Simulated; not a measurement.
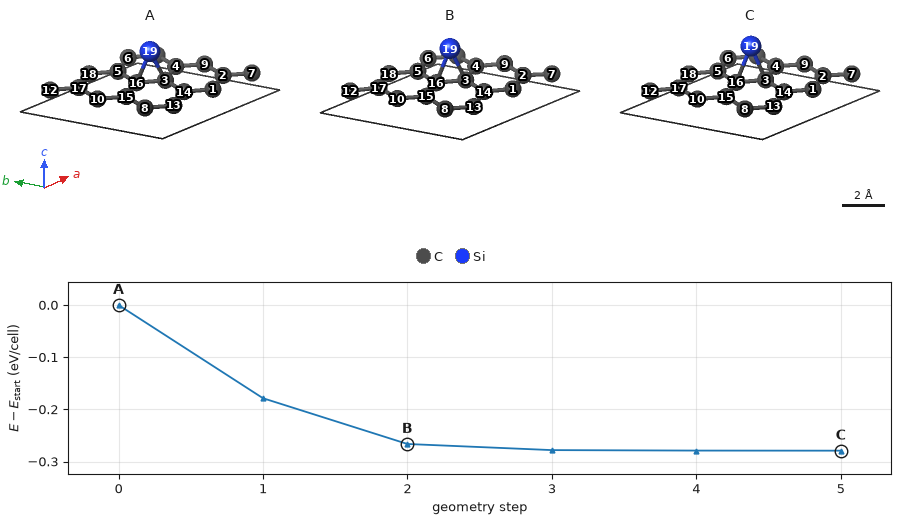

Frames of a relaxation of a slab of composition SiC₁₈, marked on the history of the run. A ball-and-stick model of the cell of the calculation, outlined in the plane, without the vacuum (origin shifted), seen from a free direction.

It is Si on graphene monolayer, set down by a guess. The run was meant to prepare an end point of a later path (adatom hop) calculation, from a guessed geometry; whether the relaxed structure still is that end point isn't judged here.

Theory: DFT PBEsol, scalar-relativistic, plane waves, PAW. Set-up: plane-wave cutoff 420 eV; k-point mesh 2 × 2 × 1; occupations fermi dirac; smearing width 0.05 eV; collinear spin; atoms relaxed in a fixed cell; force threshold 0.03 eV/Å; at most 60 steps.

Question: What happens along the run?

Answer: After 5 geometry steps the energy has fallen by 0.279 eV per cell of the calculation. Largest force component: 2.5 eV/Å at the start, 0.0035 eV/Å at the end. The Si atom moves most relative to the structure's centre: 0.26 Å at 37° to the normal (+c side). Largest moves by element: Si 0.26 Å, C 0.05 Å. The cell stays as it was. Near-neighbour distances that change, for instance: C–Si 1.906 → 2.100 Å, C–Si 1.962 → 2.100 Å, C–C 1.424 → 1.448 Å, C–C 1.424 → 1.419 Å. Among the angles between lasting bonds that change: C–C–Si 105.6° → 100.7°, C–C–Si 95.5° → 100.4°, C–C–Si 66.3° → 69.8°. From step 0 to 2: the Si atom moves most (0.15 Å), energy −0.266 eV per cell of the calculation. From step 2 to 5: the Si atom moves most (0.14 Å), energy −12.8 meV per cell of the calculation.

| step | E − E(0), meV/atom | largest force component, eV/Å |
| --- | --- | --- |
| 0 | 0.00 | 2.4988 |
| 1 | -9.40 | 1.5484 |
| 2 | -14.02 | 0.2838 |
| 3 | -14.63 | 0.0723 |
| 4 | -14.68 | 0.0409 |
| 5 | -14.69 | 0.0035 |

Limits of the set-up: the k-point mesh may be coarse for a cell with partly filled bands; the periodic images lie only 7.4 Å apart, so the values are limited by the cell's size.

Cost: the PBEsol relaxation behind this (19 atoms in its input) took 1.7 min of wall time on 2 threads of Intel Xeon Platinum 8259CL (Skylake/Cascade Lake), with a peak memory of 1 GiB. The command was `dft run input.yaml --threads 2 --pin off --max-ram 5120MiB --backend cpu --events-out ev --progress --plain --runs-dir out`. The host was shared, and the program was a development build.
